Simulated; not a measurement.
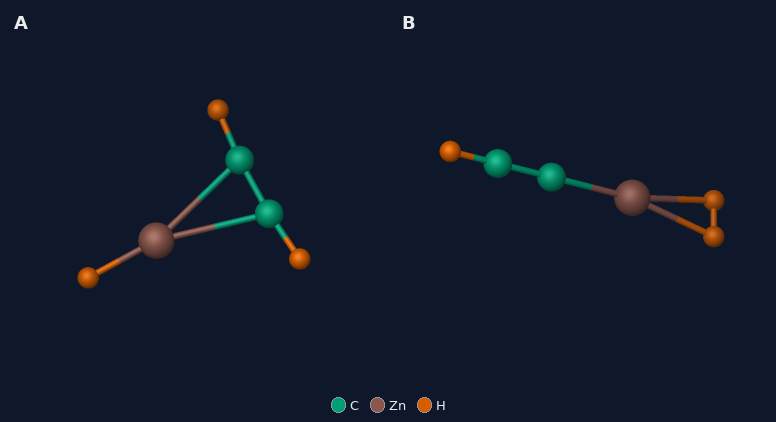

2 stationary structures of one formula. State: charge +1, singlet. Geometries: PBE0-D4/def2-TZVP. Electronic energies: RHF-CCSD(T) (frozen core) with 3s3p of Cu, Zn/def2-TZVPP, without zero-point energy. No frequency run is at hand to confirm each as a minimum.

Which structure is the most stable?

A is lowest (C2v); B lies 26.1 kcal/mol above it.

Give E(B) − E(A) in kcal/mol at these levels too: ωB97M-V/def2-TZVPP; PBE-D4/def2-TZVPP; B3LYP-D4/def2-TZVPP; PBE0-D4/def2-TZVPP; PBE0-D4/def2-TZVP; r2SCAN-D4/def2-TZVPP; RHF-CCSD(T) (frozen core) with 3s3p of Cu, Zn/def2-TZVPP.

```csv
level,E(B) − E(A) (kcal/mol)
ωB97M-V/def2-TZVPP,+29.8
PBE-D4/def2-TZVPP,+28.2
B3LYP-D4/def2-TZVPP,+28.6
PBE0-D4/def2-TZVPP,+29.2
PBE0-D4/def2-TZVP,+29.0
r2SCAN-D4/def2-TZVPP,+28.8
"RHF-CCSD(T) (frozen core) with 3s3p of Cu, Zn/def2-TZVPP",+26.1
```

Time and hardware: 14 timed runs behind this (inputs of 6 atoms) took 1.4 to 24 s of wall time each (median 4.9 s), on 2 threads of Arm Neoverse V2. The hosts were shared, and the program was a development build.
